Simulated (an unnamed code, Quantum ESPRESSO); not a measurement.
# Band line-up of the CuI/GaSb(110) superlattice, 5 + 5 layers, a = 6.027 Å, part 6 of 8

Wanted: the band alignment of the CuI/GaSb(110) superlattice, 5 + 5 layers, a = 6.027 Å.

Quantum ESPRESSO 7.5; plane-wave DFT, LDA, GBRV ultrasoft pseudopotentials; cross-check by the unnamed code with PAW datasets.

So far. Step 3 (SCF with pw.x of bulk CuI): The run needed 19 iterations to bring the estimated error under 1e-07 Ry. Step 8 (Band structure of bulk GaSb): An edge by band count lies at the Fermi level or within reach of the smearing, so that band is partly filled.

## (11) SCF with pw.x of the superlattice

The superlattice gives the step of the mean potential between the two crystals; (110) layers are neutral, so no field builds up.

System of this step: CuI/GaSb(110) superlattice, 5 + 5 layers, a = 6.027 Å. The cell holds 20 atoms: 5 Cu, 5 I, 5 Ga and 5 Sb. Cell: a = 6.027 Å, b = 4.262 Å, c = 21.309 Å, α = 90.0°, β = 90.0°, γ = 90.0°. Regions: CuI, 10 atoms (5 Cu and 5 I); GaSb, 10 atoms (5 Ga and 5 Sb). The structure's axis is c.

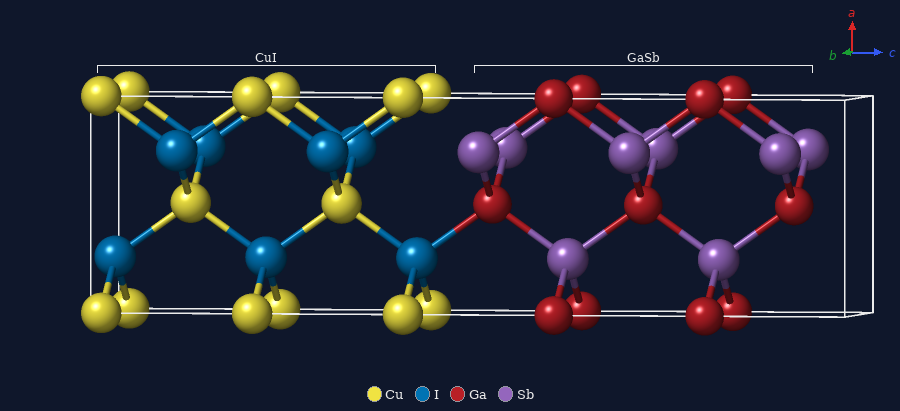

The cell of this step (copper yellow, iodine blue, gallium red, antimony purple). Some periodic images of atoms are drawn too.

ab.in reads:

```
&control
  prefix = 'ab'
  outdir = './out'
  pseudo_dir = './pseudo'
  calculation = 'scf'
  tprnfor = .true.
/
&system
  ibrav = 0
  nat = 20
  ntyp = 4
  ecutwfc = 40
  ecutrho = 200
  occupations = 'smearing'
  smearing = 'fd'
  degauss = 0.002
/
&electrons
  conv_thr = 1e-07
  mixing_beta = 0.5
  electron_maxstep = 120
/
ATOMIC_SPECIES
  Cu  63.5460  cu_lda_v1.2.uspp.F.UPF
  I   126.9045  i_lda_v1.uspp.F.UPF
  Ga  69.7230  ga_lda_v1.4.uspp.F.UPF
  Sb  121.7600  sb_lda_v1.4.uspp.F.UPF
CELL_PARAMETERS angstrom
  6.02700000000000 0.00000000000000 0.00000000000000
  0.00000000000000 4.26173257020000 0.00000000000000
  0.00000000000000 0.00000000000000 21.30866285110000
ATOMIC_POSITIONS crystal
  Cu  0.000000000000 0.000000000000 0.000000000000
  I   0.250000000000 0.500000000000 0.000000000000
  Cu  0.500000000000 0.500000000000 0.100000000000
  I   0.750000000000 0.000000000000 0.100000000000
  Cu  0.000000000000 0.000000000000 0.200000000000
  I   0.250000000000 0.500000000000 0.200000000000
  Cu  0.500000000000 0.500000000000 0.300000000000
  I   0.750000000000 0.000000000000 0.300000000000
  Cu  0.000000000000 0.000000000000 0.400000000000
  I   0.250000000000 0.500000000000 0.400000000000
  Ga  0.500000000000 0.500000000000 0.500000000000
  Sb  0.750000000000 0.000000000000 0.500000000000
  Ga  0.000000000000 0.000000000000 0.600000000000
  Sb  0.250000000000 0.500000000000 0.600000000000
  Ga  0.500000000000 0.500000000000 0.700000000000
  Sb  0.750000000000 0.000000000000 0.700000000000
  Ga  0.000000000000 0.000000000000 0.800000000000
  Sb  0.250000000000 0.500000000000 0.800000000000
  Ga  0.500000000000 0.500000000000 0.900000000000
  Sb  0.750000000000 0.000000000000 0.900000000000
K_POINTS automatic
  6 8 1 0 0 0
```

Launch:

```
> OMP_NUM_THREADS=1 mpirun -n 4 pw.x -nk 2 -in ab.in > ab.out
```

Log:

```text
[banner, memory and clock lines left out]
Program PWSCF v.7.5 starts

          URL

     Message from routine setup:
     using ibrav=0 with symmetry is DISCOURAGED, use correct ibrav instead

     bravais-lattice index     =            0
     lattice parameter (alat)  =      11.3894  a.u.
     unit-cell volume          =    3693.5177 (a.u.)^3
     number of atoms/cell      =           20
     number of atomic types    =            4
     number of electrons       =       300.00
     number of Kohn-Sham states=          180
     kinetic-energy cutoff     =      40.0000  Ry
     charge density cutoff     =     200.0000  Ry
     scf convergence threshold =      1.0E-07
     mixing beta               =       0.5000
     number of iterations used =            8  plain     mixing
     Exchange-correlation=  SLA  PZ   NOGX NOGC
                           (   1   1   0   0   0   0   0)

     celldm(1)=  11.389379  celldm(2)=   0.000000  celldm(3)=   0.000000
     celldm(4)=   0.000000  celldm(5)=   0.000000  celldm(6)=   0.000000

     crystal axes: (cart. coord. in units of alat)
               a(1) = (   1.000000   0.000000   0.000000 )
               a(2) = (   0.000000   0.707107   0.000000 )
               a(3) = (   0.000000   0.000000   3.535534 )

     reciprocal axes: (cart. coord. in units 2 pi/alat)
               b(1) = (  1.000000  0.000000  0.000000 )
               b(2) = (  0.000000  1.414214  0.000000 )
               b(3) = (  0.000000  0.000000  0.282843 )

     PseudoPot. # 1 for Cu read from file:
     ./pseudo/cu_lda_v1.2.uspp.F.UPF
     Pseudo is Ultrasoft + core correction, Zval = 19.0
     Generated by new atomic code, or converted to UPF format
     Using radial grid of  867 points,  6 beta functions with:
                l(1) =   0
                l(2) =   0
                l(3) =   1
                l(4) =   1
                l(5) =   2
                l(6) =   2
     Q(r) pseudized with  8 coefficients,  rinner =    1.150   1.150   1.150
                                                       1.150   1.150

     PseudoPot. # 2 for I  read from file:
     ./pseudo/i_lda_v1.uspp.F.UPF
     Pseudo is Ultrasoft + core correction, Zval =  7.0
     Generated by new atomic code, or converted to UPF format
     Using radial grid of  893 points,  6 beta functions with:
                l(1) =   0
                l(2) =   0
                l(3) =   1
                l(4) =   1
                l(5) =   2
                l(6) =   2
     Q(r) pseudized with  8 coefficients,  rinner =    1.500   1.500   1.500
                                                       1.500   1.500

     PseudoPot. # 3 for Ga read from file:
     ./pseudo/ga_lda_v1.4.uspp.F.UPF
     Pseudo is Ultrasoft + core correction, Zval = 19.0
     Generated by new atomic code, or converted to UPF format
     Using radial grid of  871 points,  6 beta functions with:
                l(1) =   0
                l(2) =   0
                l(3) =   1
                l(4) =   1
                l(5) =   2
                l(6) =   2
     Q(r) pseudized with  8 coefficients,  rinner =    1.250   1.250   1.250
                                                       1.250   1.250

     PseudoPot. # 4 for Sb read from file:
     ./pseudo/sb_lda_v1.4.uspp.F.UPF
     Pseudo is Ultrasoft + core correction, Zval = 15.0
     Generated by new atomic code, or converted to UPF format
     Using radial grid of  891 points,  6 beta functions with:
                l(1) =   0
                l(2) =   0
                l(3) =   1
                l(4) =   1
                l(5) =   2
                l(6) =   2
     Q(r) pseudized with  8 coefficients,  rinner =    1.350   1.350   1.350
                                                       1.350   1.350

     atomic species   valence    mass     pseudopotential
     Cu               19.00    63.54600     Cu( 1.00)
     I                 7.00   126.90450     I ( 1.00)
     Ga               19.00    69.72300     Ga( 1.00)
     Sb               15.00   121.76000     Sb( 1.00)

      2 Sym. Ops. (no inversion) found

   Cartesian axes

     site n.     atom                  positions (alat units)
         1        Cu     tau(   1) = (   0.0000000   0.0000000   0.0000000  )
         2        I      tau(   2) = (   0.2500000   0.3535534   0.0000000  )
         3        Cu     tau(   3) = (   0.5000000   0.3535534   0.3535534  )
         4        I      tau(   4) = (   0.7500000   0.0000000   0.3535534  )
         5        Cu     tau(   5) = (   0.0000000   0.0000000   0.7071068  )
         6        I      tau(   6) = (   0.2500000   0.3535534   0.7071068  )
         7        Cu     tau(   7) = (   0.5000000   0.3535534   1.0606602  )
         8        I      tau(   8) = (   0.7500000   0.0000000   1.0606602  )
         9        Cu     tau(   9) = (   0.0000000   0.0000000   1.4142136  )
        10        I      tau(  10) = (   0.2500000   0.3535534   1.4142136  )
        11        Ga     tau(  11) = (   0.5000000   0.3535534   1.7677670  )
        12        Sb     tau(  12) = (   0.7500000   0.0000000   1.7677670  )
        13        Ga     tau(  13) = (   0.0000000   0.0000000   2.1213203  )
        14        Sb     tau(  14) = (   0.2500000   0.3535534   2.1213203  )
        15        Ga     tau(  15) = (   0.5000000   0.3535534   2.4748737  )
        16        Sb     tau(  16) = (   0.7500000   0.0000000   2.4748737  )
        17        Ga     tau(  17) = (   0.0000000   0.0000000   2.8284271  )
        18        Sb     tau(  18) = (   0.2500000   0.3535534   2.8284271  )
        19        Ga     tau(  19) = (   0.5000000   0.3535534   3.1819805  )
        20        Sb     tau(  20) = (   0.7500000   0.0000000   3.1819805  )

     number of k points=    20  Fermi-Dirac smearing, width (Ry)=  0.0020
                       cart. coord. in units 2pi/alat
        k(    1) = (   0.0000000   0.0000000   0.0000000), wk =   0.0416667
        k(    2) = (   0.0000000   0.1767767   0.0000000), wk =   0.0833333
        k(    3) = (   0.0000000   0.3535534   0.0000000), wk =   0.0833333
        k(    4) = (   0.0000000   0.5303301   0.0000000), wk =   0.0833333
        k(    5) = (   0.0000000  -0.7071068   0.0000000), wk =   0.0416667
        k(    6) = (   0.1666667   0.0000000   0.0000000), wk =   0.0833333
        k(    7) = (   0.1666667   0.1767767   0.0000000), wk =   0.1666667
        k(    8) = (   0.1666667   0.3535534   0.0000000), wk =   0.1666667
        k(    9) = (   0.1666667   0.5303301   0.0000000), wk =   0.1666667
        k(   10) = (   0.1666667  -0.7071068   0.0000000), wk =   0.0833333
[...]
5.9115   5.9617   5.9985   6.0422   6.1450   6.2637   6.2940   6.3263
     6.3865   6.4893   6.5265   6.5906   6.9384   7.0070   8.9658   9.0957
     9.4117   9.4981   9.6911   9.9717  10.0148  10.2850  10.3870  10.5232
    10.6278  10.7261  11.0274  11.3741  11.4371  11.4826  11.5328  11.6120
    11.9177  11.9585  12.1116  12.2173  12.3200  12.3390  12.5262  12.5583
    12.5891  12.6025  12.7892  12.9297

          k =-0.5000 0.3536 0.0000 ( 15740 PWs)   bands (ev):

  -103.6572-103.6571-103.5708-103.5542-103.5540 -86.7567 -86.7566 -86.6981
   -86.6981 -86.6863 -86.6862 -86.5389 -86.5387 -86.5303 -86.4343 -86.4341
   -86.4321 -86.4318 -86.4307 -86.4305 -61.5396 -61.5396 -61.5346 -61.5345
   -61.5237 -61.5237 -61.4515 -61.4450 -61.4430 -61.4344 -61.4342 -61.4306
   -61.4304 -61.4000 -61.3998 -20.9964 -20.9946 -20.9928 -20.9916 -20.9913
   -20.9908 -20.9713 -20.9706 -20.9704 -20.9698 -20.8871 -20.8806 -20.8753
   -20.8575 -20.8558 -20.7157 -20.7155 -20.7151 -20.7150 -20.6377 -20.6376
   -20.6354 -20.6353 -20.6260 -20.6259  -7.7296  -7.7293  -7.5769  -7.5767
    -7.5615  -7.5615  -7.5091  -7.5090  -7.5019  -7.5018  -7.4085  -7.4026
    -7.3810  -7.3436  -7.3397  -7.3067  -7.2969  -7.2925  -7.2829  -7.2805
    -7.2703  -7.2403  -7.2374  -7.2357  -7.2346  -6.7071  -6.6864  -6.4721
    -6.4706  -6.3661  -2.6932  -2.5964  -2.2701  -2.1637  -1.9110   1.0094
     1.2101   1.6255   1.8644   1.9212   1.9378   1.9490   2.1725   2.2361
     2.3079   2.7830   2.8199   2.9905   3.0185   3.2740   3.2767   3.3833
     3.4045   3.5438   3.6693   4.4653   4.5046   4.7263   4.7946   5.0430
     5.0679   5.0802   5.1099   5.1183   5.1209   5.1438   5.1456   5.1860
     5.2455   5.2897   5.3534   5.3596   5.4143   5.4528   5.5402   5.5743
     5.6179   5.6632   5.8193   5.9467   6.1120   6.1274   6.1699   6.2110
     6.2624   6.3928   6.4129   6.5386   6.8822   7.0117   9.0433   9.4491
     9.7062   9.9358   9.9705  10.1474  10.3916  10.4636  10.5052  10.5689
    11.2856  11.4318  11.5341  11.5667  11.8192  11.8342  11.9289  12.1238
    12.2266  12.3167  12.3279  12.4782  12.6262  12.6955  12.7784  12.8404
    12.8691  12.9628  13.0076  13.0178

          k =-0.5000 0.5303 0.0000 ( 15774 PWs)   bands (ev):

  -103.6572-103.6571-103.5708-103.5542-103.5540 -86.7567 -86.7566 -86.6981
   -86.6981 -86.6864 -86.6863 -86.5389 -86.5387 -86.5304 -86.4343 -86.4340
   -86.4322 -86.4319 -86.4308 -86.4305 -61.5396 -61.5396 -61.5346 -61.5345
   -61.5238 -61.5238 -61.4516 -61.4450 -61.4430 -61.4344 -61.4342 -61.4306
   -61.4304 -61.4000 -61.3998 -20.9959 -20.9944 -20.9922 -20.9921 -20.9916
   -20.9897 -20.9709 -20.9705 -20.9702 -20.9699 -20.8879 -20.8785 -20.8752
   -20.8573 -20.8563 -20.7163 -20.7161 -20.7136 -20.7135 -20.6382 -20.6381
   -20.6352 -20.6351 -20.6255 -20.6254  -7.7210  -7.7208  -7.5760  -7.5759
    -7.5680  -7.5679  -7.5091  -7.5091  -7.5011  -7.5010  -7.4119  -7.4026
    -7.3811  -7.3420  -7.3419  -7.3024  -7.2971  -7.2917  -7.2830  -7.2821
    -7.2669  -7.2427  -7.2393  -7.2341  -7.2338  -6.6368  -6.6176  -6.3983
    -6.3930  -6.2915  -2.3677  -2.2545  -1.9313  -1.7842  -1.5152   0.7781
     0.9566   1.3557   1.4594   1.5012   1.6608   1.6908   1.7979   1.8522
     1.9903   2.5854   2.6279   2.8609   3.0247   3.1570   3.3137   3.3630
     3.3706   3.4347   3.4661   4.2159   4.2540   4.6889   4.8237   4.9151
     5.0368   5.0844   5.0914   5.0977   5.1092   5.1375   5.1405   5.1762
     5.2234   5.2333   5.2745   5.2775   5.3195   5.3664   5.3728   5.4494
     5.5095   5.6196   5.6553   5.7151   5.8320   5.8376   6.0706   6.2002
     6.2264   6.2640   6.4224   6.4446   6.6381   7.0022   8.4970   9.1513
     9.4111   9.9514  10.0818  10.1212  10.5557  10.7920  10.8734  10.8751
    11.5001  11.6071  11.6639  11.6922  11.8059  11.8753  11.8780  12.1086
    12.1206  12.1830  12.2215  12.3487  12.5157  12.5654  12.6539  12.6828
    12.7706  13.0108  13.1128  13.3891

          k =-0.5000-0.7071 0.0000 ( 15752 PWs)   bands (ev):

  -103.6572-103.6571-103.5708-103.5542-103.5540 -86.7567 -86.7566 -86.6981
   -86.6981 -86.6864 -86.6863 -86.5389 -86.5387 -86.5304 -86.4343 -86.4340
   -86.4322 -86.4319 -86.4307 -86.4305 -61.5396 -61.5396 -61.5346 -61.5345
   -61.5238 -61.5238 -61.4516 -61.4450 -61.4430 -61.4344 -61.4342 -61.4306
   -61.4304 -61.4000 -61.3998 -20.9958 -20.9943 -20.9924 -20.9924 -20.9913
   -20.9891 -20.9710 -20.9704 -20.9702 -20.9696 -20.8882 -20.8777 -20.8752
   -20.8572 -20.8565 -20.7165 -20.7164 -20.7129 -20.7128 -20.6385 -20.6383
   -20.6351 -20.6350 -20.6253 -20.6252  -7.7175  -7.7174  -7.5758  -7.5758
    -7.5705  -7.5702  -7.5098  -7.5097  -7.5002  -7.5001  -7.4137  -7.4027
    -7.3807  -7.3428  -7.3414  -7.3012  -7.2977  -7.2915  -7.2826  -7.2820
    -7.2654  -7.2437  -7.2400  -7.2335  -7.2332  -6.6066  -6.5880  -6.3668
    -6.3596  -6.2597  -2.1997  -2.0748  -1.7526  -1.5719  -1.2852   0.5621
     0.7219   1.1186   1.1475   1.1853   1.4913   1.5515   1.6811   1.7796
     1.9148   2.5866   2.6692   2.7992   3.1157   3.1758   3.2949   3.3197
     3.3867   3.4101   3.4131   4.2592   4.4462   4.5696   4.7648   4.9305
     5.0300   5.0305   5.0902   5.0998   5.1046   5.1188   5.1432   5.1567
     5.1799   5.2269   5.2451   5.2566   5.2889   5.2979   5.3188   5.3213
     5.3259   5.5451   5.7115   5.7201   5.7790   5.9618   5.9791   6.1128
     6.1245   6.1554   6.3328   6.3544   6.7297   7.0178   8.1283   8.8918
     9.4392   9.8922  10.1819  10.2433  10.8017  11.0998  11.2059  11.2126
    11.2727  11.3385  11.5375  11.5691  11.6113  11.7007  11.7689  11.7830
    12.0462  12.1102  12.1985  12.2859  12.5511  12.6153  12.6806  12.7112
    12.7812  13.0037  13.2798  13.4732

     the Fermi energy is     7.8645 ev

!    total energy              =   -5339.00108354 Ry
     estimated scf accuracy    <       0.00000006 Ry
     smearing contrib. (-TS)   =      -0.00000784 Ry
     internal energy E=F+TS    =   -5339.00107571 Ry

     The total energy is F=E-TS. E is the sum of the following terms:
     one-electron contribution =   -4920.18109525 Ry
     hartree contribution      =    2570.74325600 Ry
     xc contribution           =    -884.56467808 Ry
     ewald contribution        =   -2104.99855837 Ry

     convergence has been achieved in  31 iterations

     Forces acting on atoms (cartesian axes, Ry/au):

     atom    1 type  1   force =    -0.01635952    0.00000000   -0.01951909
     atom    2 type  2   force =    -0.01300245    0.00000000    0.03530733
     atom    3 type  1   force =     0.00202288    0.00000000    0.00018822
     atom    4 type  2   force =     0.00284791    0.00000000    0.00482060
     atom    5 type  1   force =    -0.00189652    0.00000000    0.00025946
     atom    6 type  2   force =     0.00000961    0.00000000   -0.00000053
     atom    7 type  1   force =     0.00197376    0.00000000    0.00008469
     atom    8 type  2   force =     0.00284343    0.00000000   -0.00480119
     atom    9 type  1   force =    -0.01639806    0.00000000    0.01951269
     atom   10 type  2   force =    -0.01299808    0.00000000   -0.03525434
     atom   11 type  3   force =     0.02714681    0.00000000    0.03372330
     atom   12 type  4   force =     0.01350877    0.00000000   -0.04132927
     atom   13 type  3   force =    -0.00816730    0.00000000    0.00328235
     atom   14 type  4   force =    -0.01194039    0.00000000   -0.00634725
     atom   15 type  3   force =     0.00863748    0.00000000   -0.00003401
     atom   16 type  4   force =     0.00137785    0.00000000   -0.00003442
     atom   17 type  3   force =    -0.00816490    0.00000000   -0.00366756
     atom   18 type  4   force =    -0.01194269    0.00000000    0.00634450
     atom   19 type  3   force =     0.02702022    0.00000000   -0.03379372
     atom   20 type  4   force =     0.01348120    0.00000000    0.04125825

     Total force =     0.110999     Total SCF correction =     0.001224

     XML data file, charge density, pseudopotentials, collected wavefunctions

```

Numbers from this step:

| Item | Value |
| --- | --- |
| free energy | -72640.8103 eV |
| energy at zero smearing | -72640.8103 eV |
| Fermi energy | 7.864 eV |

The run needed 31 iterations to bring the estimated error under 1e-07 Ry; the largest force on any atom, held or free, is 1.12 eV/Å.

## (12) Electrostatic potential of the superlattice

ab.pot.in reads:

```
&inputpp
  prefix = 'ab'
  outdir = './out'
  filplot = 'ab.pot.dat'
  plot_num = 11
/
```

Launch:

```
> OMP_NUM_THREADS=1 mpirun -n 4 pp.x -in ab.pot.in > ab.pot.out
```

Log:

```text
[banner, memory and clock lines left out]
Program POST-PROC v.7.5 starts

          URL

     ./out/ab.save/

     IMPORTANT: XC functional enforced from input :
     Exchange-correlation= PZ
                           (   1   1   0   0   0   0   0)
     Any further DFT definition will be discarded
     Please, verify this is what you really want

     Check: negative core charge=   -0.000002

     Calling punch_plot, plot_num =  11
     Writing data to file  ab.pot.dat
     Message from routine chdens:
     namelist plot not found or invalid, exiting
```

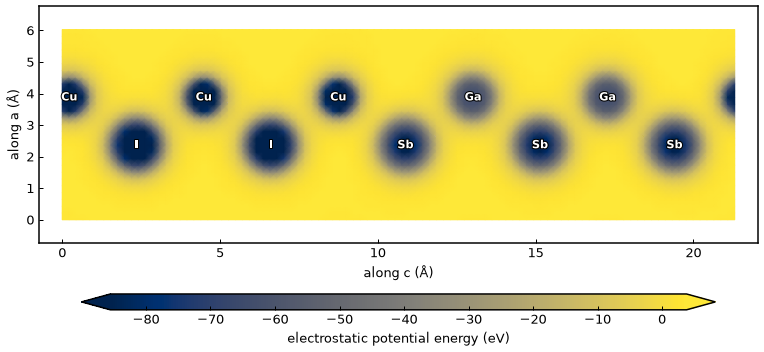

Electrostatic potential energy in the ca plane at fractional y = 0.000, with atoms of Cu and I and Sb and Ga within 0.2 Å of it. With pseudopotentials it is smooth inside the atoms' cores, unlike the true potential. The map starts off the cell's origin, so that atoms lie inside it.

## (13) Macroscopic average of the superlattice

ab.avg.in reads:

```
1
ab.pot.dat
1.0
200
3
8.0535073741
```

Launch:

```
> OMP_NUM_THREADS=1 average.x < ab.avg.in > ab.avg.out
```

Log:

```text
[banner, memory and clock lines left out]
Program AVERAGE v.7.5 starts

          URL

     Reading header from file  ab.pot.dat
     Reading data from file  ab.pot.dat
     Output written to file avg.dat

[...]
```

Numbers from this step:

* average.x's running mean in the CuI layers, on the run's own zero: 2.483 eV
* slope of the running mean in the CuI layers: -4.01e-4 eV/Å
* mean potential by an exact Fourier window in the CuI layers, on the run's own zero: 2.483 eV
* average.x's running mean in the GaSb layers, on the run's own zero: 3.302 eV
* slope of the running mean in the GaSb layers: 2.10e-4 eV/Å
* mean potential by an exact Fourier window in the GaSb layers, on the run's own zero: 3.301 eV

Electrostatic potential energy of an electron; zero at the Fermi level; window 4.2617 Å. Table of potential energy, running mean by z:

```
z (Å)  potential energy, running mean (eV)
    0                                -5.17
    1                                -5.40
    2                                -5.39
    3                                -5.38
    4                                -5.37
    5                                -5.38
    6                                -5.39
    7                                -5.39
    8                                -5.41
    9                                -4.95
   10                                -4.97
   11                                -4.54
   12                                -4.54
   13                                -4.56
   14                                -4.57
   15                                -4.57
   16                                -4.56
   17                                -4.55
   18                                -4.53
   19                                -4.62
   20                                -4.96
   21                                -4.99
```

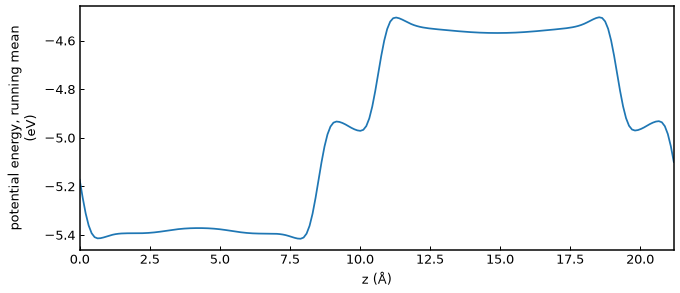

Potential energy, running mean against z.

(Continued in part 7 of 8.)

[Logs are printed without paths, hosts, clocks, repeated set-up lines and the standing remarks that a program may print on its own settings, such as how far it seeks lower states.]

[Hosts, paths, dates, database ids (printed as entryN), source tags and the programs' standing remarks are cut or masked in the printed files.]

[Maps of the electrostatic potential energy from the unnamed code leave out the sawtooth potential of an applied field or a dipole correction, so their vacuum need not be flat; planar profiles and work functions include it.]
